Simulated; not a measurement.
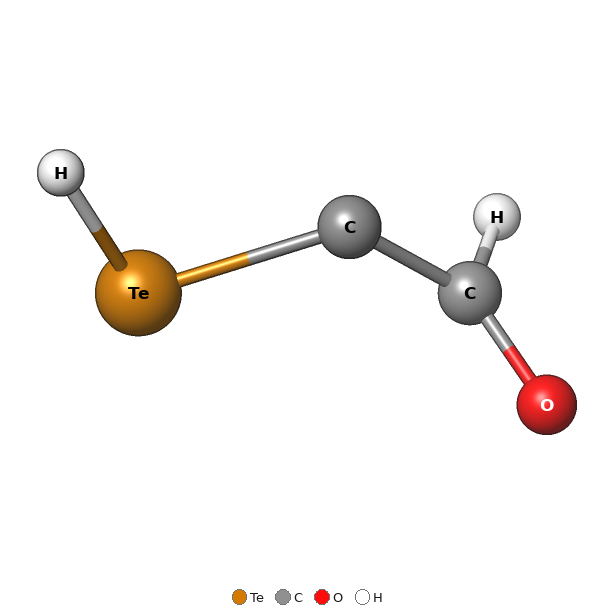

The picture shows the input geometry.

Input file:

```yaml
crystal:
  periodic: [false, false, false]
  atoms:
    - {symbol: Te, position_ang: [-1.239489, -0.162168, -1.315961]}
    - {symbol: C, position_ang: [0.327849, 0.344517, -0.254726]}
    - {symbol: C, position_ang: [0.485410, -0.170687, 1.062330]}
    - {symbol: O, position_ang: [0.104424, 0.304912, 2.113180]}
    - {symbol: H, position_ang: [-0.791568, 0.689790, -2.681416]}
    - {symbol: H, position_ang: [1.155374, -1.070364, 1.030395]}
basis:
  gaussian: {orbitals: def2-SVP}
hamiltonian: {xc: {name: BLYP}, dispersion: d4}
md: {timestep: 1 fs, n_steps: 50, ensemble: nvt_nose_hoover, temperature: 1000, initial_velocities: maxwell_boltzmann, seed: 360}
```

It was started with:

```sh
dft run in.yaml --threads 2 --pin off --events-out ev --progress --plain --max-ram 4352MiB
```

Output (its end):

```
mean field -11437.36296587 eV, -420.3153364728 hartree, gradient 2.0e-5 eV, S^2 0.000000; 2 other end points of the search recorded, 0 dependent functions left out
the calculation of the forces begins
reference -11437.36323665 eV, -420.3153464237 hartree; 23, 23 occupied and 55, 55 virtual orbitals, 895 factors
md step    50: t =    50.00 fs  T =   809.3 K  F+E_penalty+E_count = -11437.65805782 eV  E_kin = 0.418442 eV  conserved = -11437.26791930 eV  (41 SCF iters, 5 dispersion substeps)
Total energy: -11437.65832860 eV, -420.3261908529 hartree
Atom 0 at    -1.256354    -0.157535    -1.324762 Å, force     0.047561    -1.326572     1.733700 eV/Å
Atom 1 at     0.390777     0.233918    -0.172418 Å, force    -0.439100     0.266790    -1.336058 eV/Å
Atom 2 at     0.705912    -0.166054     1.128048 Å, force    -0.521338     0.090946     0.495727 eV/Å
Atom 3 at    -0.003149     0.312009     2.039582 Å, force    -0.241014     0.237782     0.403175 eV/Å
Atom 4 at    -0.823686     0.864990    -2.469854 Å, force     0.449567     1.305539    -1.315978 eV/Å
Atom 5 at     1.652573    -0.682098     1.337201 Å, force     0.704325    -0.574485     0.019435 eV/Å
Dipole moment:    -0.247828    -0.302553    -0.675040 e Å
```

Self-consistency was reached.

The calculation behind this (6 atoms in its input) took 52 s (wall time) on 2 threads of Arm Neoverse V1. The host was shared with other jobs. The program was a development build.
